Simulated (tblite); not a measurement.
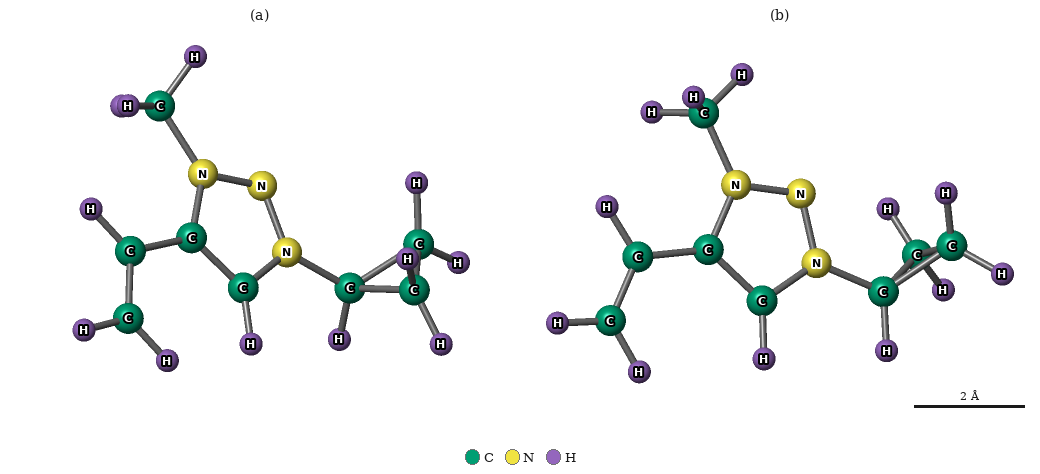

The structure of C₈H₁₂N₃ (charge +1) before (left) and after (right) a relaxation, at one scale.

Style: ball-and-stick. Shown at a tilt.

Method: GFN2-xTB geometry optimisation, gas phase in tblite 0.8.0. 

Q: Summarise the run.

A: After 164 geometry steps the energy has fallen by 20.2 kcal/mol. An H atom moves most after the best rigid fit: 1.49 Å. Largest moves by element: H 1.49 Å, C 0.91 Å, N 0.64 Å. Near-neighbour distances that change, for instance: C–N 1.463 → 1.417 Å, C–C 1.487 → 1.442 Å, C–H 1.123 → 1.079 Å, C–N 1.467 → 1.433 Å. Bond angles that change, for instance: N–C–C 109.1° → 118.3°, C–C–C 116.3° → 123.7°, N–N–C 127.2° → 119.9°. Groups turn about C–N by about 60°, C–N by about 35°. Cost: 6.7 s on 1 thread of Intel(R) Xeon(R) Processor @ 2.50GHz (shared host).
